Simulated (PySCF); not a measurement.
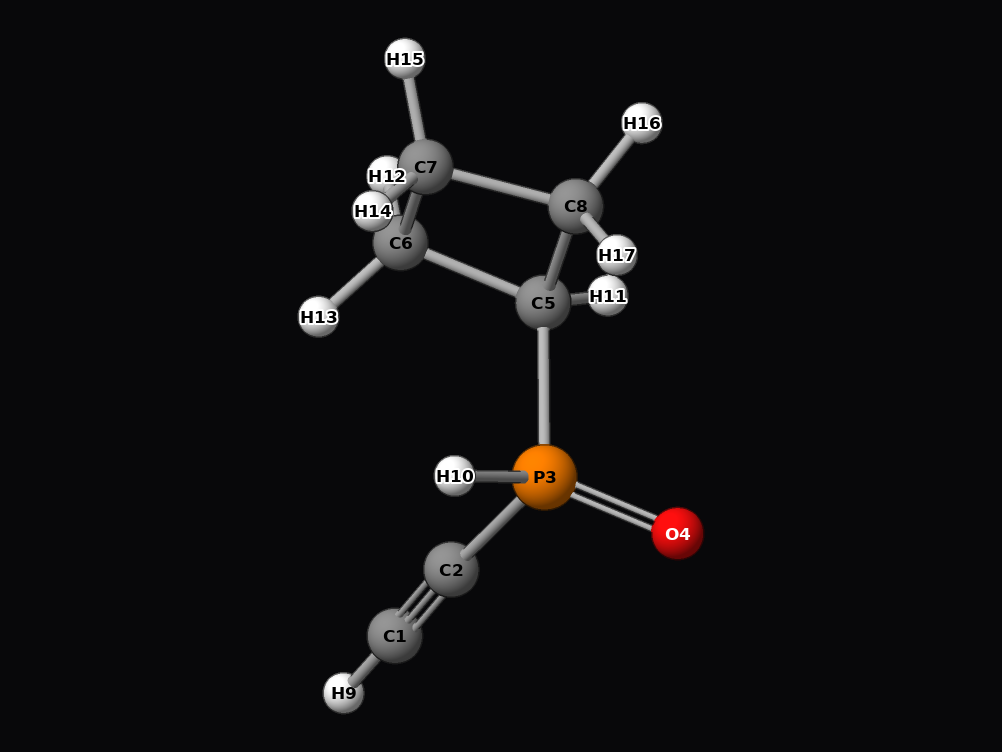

The questions are on IAO charges. The geometry was computed by an optimisation with GFN2-xTB. No frequency run is at hand to confirm it as a minimum. Method: PBE0/pcSseg-1, gas phase (PySCF 2.14.0).

### Which atom carries the highest charge (most positive or least negative)?

P3 (1.44 e).

### And the lowest?

O4 (−0.90 e).

List the IAO charges.

```tsv
atom	value (e)
C1	−0.16
C2	−0.34
P3	1.44
O4	−0.90
C5	−0.36
C6	−0.27
C7	−0.27
C8	−0.26
H9	0.21
H10	−0.10
H11	0.16
H12	0.15
H13	0.13
H14	0.14
H15	0.14
H16	0.15
H17	0.14
```

The geometry is semi-empirical. Around P such bond lengths and angles can be off by a tenth of an ångström or more and by several degrees, and values that hang on the shape move with them.

Time and hardware: the PBE0/pcSseg-1 NMR shielding run behind this (17 atoms in its input) took 26 s of wall time on one thread of Arm Neoverse V2, with a peak memory of 0.78 GiB. The host was shared with other jobs, which can slow a run.
